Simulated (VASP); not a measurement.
# GdAgO2: single-point calculation

GdAgO2 (8 atoms in the cell), computed with Kohn-Sham DFT of a periodic cell, LDA, VASP PAW PBE potentials, recommended (VASP 6.6.1).

The structure was built on a prototype by a generator; it need not be a known phase. The run did not end well.

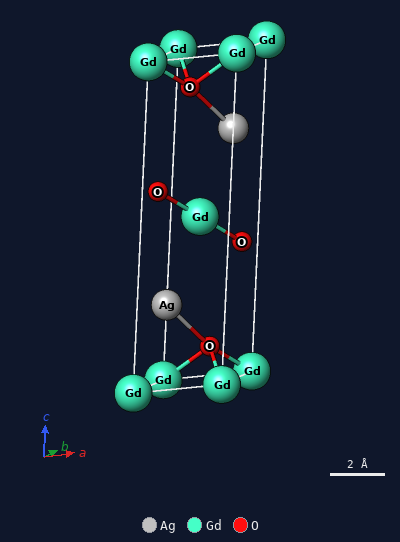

*The structure (ball-and-stick view of the reduced cell, seen slightly off an axis).*

INCAR:
```
SYSTEM = GdAgO2
  PREC = Accurate
  ENCUT = 520
  EDIFF = 1E-6
  ISMEAR = 0
  SIGMA = 0.05
  LREAL = .FALSE.
  LASPH = .TRUE.
  NELM = 100
  ALGO = Normal
  ISIF = 2
  LWAVE = .FALSE.
  LCHARG = .FALSE.
  ISPIN = 2
  MAGMOM = 0 0 7 -7 0 0 0 0
  LORBIT = 11
  LMAXMIX = 6
  GGA = CA
  NBANDS = 55
```

KPOINTS:
```
Automatic mesh
0
G
  6 6 6
  0 0 0
```

POSCAR:
```
GdAgO2
1.0
   -1.6984692100     -0.9806116500     12.3321827200
    1.6984692100     -0.9806116500     12.3321827200
    0.0000000000      1.9612233200     12.3321827200
Ag Gd O
2 2 4
Direct
    0.2500000000      0.2500000000      0.2500000000
    0.7500000000      0.7500000000      0.7500000000
    0.0000000000      0.0000000000      0.0000000000
    0.5000000000      0.5000000000      0.5000000000
    0.1333500000      0.1333500000      0.1333500000
    0.6333500000      0.6333500000      0.6333500000
    0.3666500000      0.3666500000      0.3666500000
    0.8666500000      0.8666500000      0.8666500000
```

Hardware: 1 thread of Intel Xeon (Emerald Rapids), 450 GiB of memory available, shared host.

Launched with:
```bash
cat potpaw_PBE.64/Ag/POTCAR potpaw_PBE.64/Gd/POTCAR potpaw_PBE.64/O/POTCAR > POTCAR
mpirun -np 1 vasp_std > vasp.out
```

OSZICAR:
```
N       E                     dE             d eps       ncg     rms          rms(c)
DAV:   1     0.782338831985E+03    0.78234E+03   -0.31968E+04 11481   0.758E+03
DAV:   2     0.114704606803E+03   -0.66763E+03   -0.60605E+03 12452   0.104E+03
DAV:   3    -0.541842408527E+02   -0.16889E+03   -0.15481E+03 11793   0.289E+02
```

Parts of OUTCAR:
```
SYSTEM = GdAgO2
   PREC = Accurate
   ENCUT = 520
   EDIFF = 1E-6
   ISMEAR = 0
   LREAL = .FALSE.
   LASPH = .TRUE.
   NELM = 100
   ISIF = 2
   ISPIN = 2
   LORBIT = 11
   GGA = CA

 ion  position               nearest neighbor table
   1  0.250  0.250  0.250-   8 2.70   8 2.70   6 2.70   6 2.70   8 2.70   6 2.70
   2  0.750  0.750  0.750-   7 2.70   7 2.70   5 2.70   5 2.70   7 2.70   5 2.70
   3  0.000  0.000  0.000-   6 2.32   6 2.32   7 2.32   7 2.32   6 2.32   7 2.32
   4  0.500  0.500  0.500-   5 2.32   5 2.32   8 2.32   8 2.32   5 2.32   8 2.32
   5  0.133  0.133  0.133-   4 2.32   4 2.32   4 2.32   2 2.70   2 2.70   2 2.70
   6  0.633  0.633  0.633-   3 2.32   3 2.32   3 2.32   1 2.70   1 2.70   1 2.70
   7  0.367  0.367  0.367-   3 2.32   3 2.32   3 2.32   2 2.70   2 2.70   2 2.70
   8  0.867  0.867  0.867-   4 2.32   4 2.32   4 2.32   1 2.70   1 2.70   1 2.70

  LATTYP: Found a trigonal (rhomboedric) cell.
 ALAT       =    12.4871585040
 COS(alpha) =     0.9629986045

  Lattice vectors:

 A1 = (  -1.6984692100,  -0.9806116500,  12.3321827200)
 A2 = (   1.6984692100,  -0.9806116500,  12.3321827200)
 A3 = (   0.0000000000,   1.9612233200,  12.3321827200)

Analysis of symmetry for initial positions (statically):
=====================================================================
 Subroutine PRICEL returns following result:

  LATTYP: Found a trigonal (rhomboedric) cell.
 ALAT       =     6.4704775361
 COS(alpha) =     0.8621925537

  Lattice vectors:

 A1 = (   1.6984692100,  -0.9806116600,  -6.1660913600)
 A2 = (  -1.6984692100,  -0.9806116600,  -6.1660913600)
 A3 = (  -0.0000000000,   1.9612233100,  -6.1660913600)

   2 primitive cells build up your supercell.

 Routine SETGRP: Setting up the symmetry group for a
 trigonal (rhombohedral) supercell.

 Subroutine GETGRP returns: Found 12 space group operations
 (whereof 12 operations were pure point group operations)
 out of a pool of 12 trial point group operations.

The static configuration has the point symmetry D_3d.

Analysis of symmetry for dynamics (positions and initial velocities):
=====================================================================
 Subroutine PRICEL returns following result:

  LATTYP: Found a trigonal (rhomboedric) cell.
 ALAT       =     6.4704775361
 COS(alpha) =     0.8621925537

  Lattice vectors:

 A1 = (   1.6984692100,  -0.9806116600,  -6.1660913600)
 A2 = (  -1.6984692100,  -0.9806116600,  -6.1660913600)
 A3 = (  -0.0000000000,   1.9612233100,  -6.1660913600)

   2 primitive cells build up your supercell.

 Routine SETGRP: Setting up the symmetry group for a
 trigonal (rhombohedral) supercell.

 Subroutine GETGRP returns: Found 12 space group operations
 (whereof 12 operations were pure point group operations)
 out of a pool of 12 trial point group operations.

The dynamic configuration has the point symmetry D_3d.

Analysis of structural, dynamic, and magnetic symmetry:
=====================================================================
 Subroutine PRICEL returns following result:

  LATTYP: Found a trigonal (rhomboedric) cell.
 ALAT       =     6.4704775361
 COS(alpha) =     0.8621925537

  Lattice vectors:

 A1 = (   1.6984692100,  -0.9806116600,  -6.1660913600)
 A2 = (  -1.6984692100,  -0.9806116600,  -6.1660913600)
 A3 = (  -0.0000000000,   1.9612233100,  -6.1660913600)

   2 primitive cells build up your supercell.

 Routine SETGRP: Setting up the symmetry group for a
 trigonal (rhombohedral) supercell.

 Subroutine GETGRP returns: Found 12 space group operations
 (whereof 12 operations were pure point group operations)
 out of a pool of 12 trial point group operations.

The overall configuration has the point symmetry D_3d.

 Subroutine INISYM returns: Found 12 space group operations
 (whereof 12 operations are pure point group operations),
 and found     2 'primitive' translations

----------------------------------------------------------------------------------------

                                     Primitive cell

  volume of cell :      61.6192

  direct lattice vectors                    reciprocal lattice vectors
     1.698469210 -0.980611660 -6.166091360     0.294382728 -0.169961947 -0.054059097
    -1.698469210 -0.980611660 -6.166091360    -0.294382728 -0.169961947 -0.054059097
    -0.000000000  1.961223310 -6.166091360    -0.000000000  0.339923895 -0.054059098

  length of vectors
     6.470477536  6.470477536  6.470477535     0.344195642  0.344195642  0.344195642

  position of ions in fractional coordinates (direct lattice)
     0.500000000  0.500000000  0.500000000
     0.000000000  0.000000000  0.000000000
     0.733300000  0.733300000  0.733300000
     0.266700000  0.266700000  0.266700000

  ion indices of the primitive-cell ions
   primitive index   ion index
                 1           1
                 2           3
                 3           5
                 4           7

----------------------------------------------------------------------------------------

 KPOINTS: Automatic mesh

Automatic generation of k-mesh.
 Grid dimensions read from file:
 generate k-points for:    6    6    6

 Generating k-lattice:

  Cartesian coordinates                     Fractional coordinates (reciprocal lattice)
    -0.049063788 -0.028326991  0.004504925     0.166666667 -0.000000000 -0.000000000
     0.049063788 -0.028326991  0.004504925    -0.000000000  0.166666667 -0.000000000
     0.000000000  0.056653982  0.004504925    -0.000000000 -0.000000000  0.166666667

  Length of vectors
     0.056832808  0.056832808  0.056832808

  Shift w.r.t. Gamma in fractional coordinates (k-lattice)
     0.000000000  0.000000000  0.000000000

 Subroutine IBZKPT returns following result:
 ===========================================

 Found     32 irreducible k-points:

 Following reciprocal coordinates:
            Coordinates               Weight
  0.000000  0.000000  0.000000      1.000000
  0.166667 -0.000000 -0.000000      6.000000
  0.333333 -0.000000  0.000000      6.000000
  0.500000 -0.000000 -0.000000      3.000000
  0.166667  0.166667 -0.000000      6.000000
  0.333333  0.166667  0.000000     12.000000
  0.500000  0.166667  0.000000     12.000000
 -0.333333  0.166667 -0.000000     12.000000
 -0.166667  0.166667  0.000000      6.000000
  0.333333  0.333333  0.000000      6.000000
  0.500000  0.333333  0.000000     12.000000
 -0.333333  0.333333  0.000000      6.000000
  0.500000  0.500000  0.000000      3.000000
  0.166667  0.166667  0.166667      2.000000
  0.333333  0.166667  0.166667      6.000000
  0.500000  0.166667  0.166667      6.000000
 -0.333333  0.166667  0.166667      6.000000
 -0.166667  0.166667  0.166667      6.000000
  0.333333  0.333333  0.166667      6.000000
  0.500000  0.333333  0.166667     12.000000
 -0.333333  0.333333  0.166667     12.000000
 -0.166667  0.333333  0.166667     12.000000
  0.500000  0.500000  0.166667      6.000000
 -0.333333  0.500000  0.166667     12.000000
 [... further k-points ...]
   k-points           NKPTS =     32   k-points in BZ     NKDIM =     32   number of bands    NBANDS=     55
   number of dos      NEDOS =    301   number of ions     NIONS =      8
   total plane-waves  NPLWV = 884736
   dimension x,y,z NGX =    96 NGY =   96 NGZ =   96
   dimension x,y,z NGXF=   192 NGYF=  192 NGZF=  192
   ions per type =               2   2   4
   NGX,Y,Z   is equivalent  to a cutoff of  12.78, 12.78, 12.78 a.u.
   NGXF,Y,Z  is equivalent  to a cutoff of  25.56, 25.56, 25.56 a.u.
 SYSTEM =  GdAgO2
   PREC   = accura    normal or accurate (medium, high low for compatibility)
   ISTART =      0    job   : 0-new  1-cont  2-samecut
   ICHARG =      2    charge: 1-file 2-atom 10-const
   ISPIN  =      2    spin polarized calculation?
   LNONCOLLINEAR =      F non collinear calculations
   LSORBIT =      F    spin-orbit coupling
   LASPH  =      T    aspherical Exc in radial PAW
   ENCUT  =  520.0 eV  38.22 Ry    6.18 a.u.  23.22 23.22 23.22*2*pi/ulx,y,z
   NELM   =    100;   NELMIN=  2; NELMDL= -5     # of ELM steps
   EDIFF  = 0.1E-05   stopping-criterion for ELM
   LREAL  =      F    real-space projection
   EDIFFG = 0.1E-04   stopping-criterion for IOM
   NSW    =      0    number of steps for IOM
   IBRION =     -1    ionic relax: 0-MD 1-quasi-New 2-CG
   NFREE  =      0    steps in history (QN), initial steepest desc. (CG)
   ISIF   =      2    stress and relaxation
   ISYM   =      2    0-nonsym 1-usesym 2-fastsym
   POTIM  = 0.5000    time-step for ionic-motion
   TEBEG  =    0.0;   TEEND  =   0.0 temperature during run
   PSTRESS=    0.0 pullay stress
   NELECT =      82.0000    total number of electrons
   NUPDOWN=      -1.0000    fix difference up-down
   EMIN   =  10.00;   EMAX   =-10.00  energy-range for DOS
   EFERMI =   0.00;   METHOD = LEGACY
   ISMEAR =     0;   SIGMA  =   0.05  broadening in eV -4-tet -1-fermi 0-gaus
   EFERMI_NEDOS =   21; number of points for ismear=-14 and -15
   IALGO  =     38    algorithm
   IMIX   =      4    mixing-type and parameters
     AMIX     =   0.40;   BMIX     =  1.00
     AMIX_MAG =   1.60;   BMIX_MAG =  1.00
  volume/ion in A,a.u.               =      15.40       103.96
  Fermi-wavevector in a.u.,A,eV,Ry     =   1.429215  2.700824 27.792003  2.042655
  Thomas-Fermi vector in A             =   2.549192
   LORBIT       =     11    0 simple, 1 ext, 2 COOP (PROOUT), +10 PAW based schemes
   GGA     = CA    functional components
   LHFCALC =     F    Hartree Fock is set to
   AEXX    =    0.0000 exact exchange contribution
   IVDW    =     0    specifies the selected vdW correction
   LEPSILON=     F    determine dielectric tensor
   LRPA    =     F    only Hartree local field effects (RPA)
 spin polarized calculation
 Gauss-broadening in eV      SIGMA  =   0.05
  energy-cutoff  :      520.00
  volume of cell :      123.24
 maximum number of plane-waves:      3346
 NGX is ok and might be reduce to    96
   NGX = 47   NGY = 47   NGZ = 47

 number of electron      82.0000000 magnetization      -0.0000000

 Free energy of the ion-electron system (eV)
  ---------------------------------------------------
  ext. energy  EPLUGINS =         0.00000000
  ---------------------------------------------------
  free energy    TOTEN  =       -54.18424085 eV

  energy without entropy =      -54.18336685  energy(sigma->0) =      -54.18380385
```

What the run reported:

```tsv
quantity	value
outcome	stopped at the time limit
space group (tolerance 0.01 Å)	R-3m (166)
wall time	34 min
```

What went wrong:

The run was cut off by its time limit, so the output is incomplete.
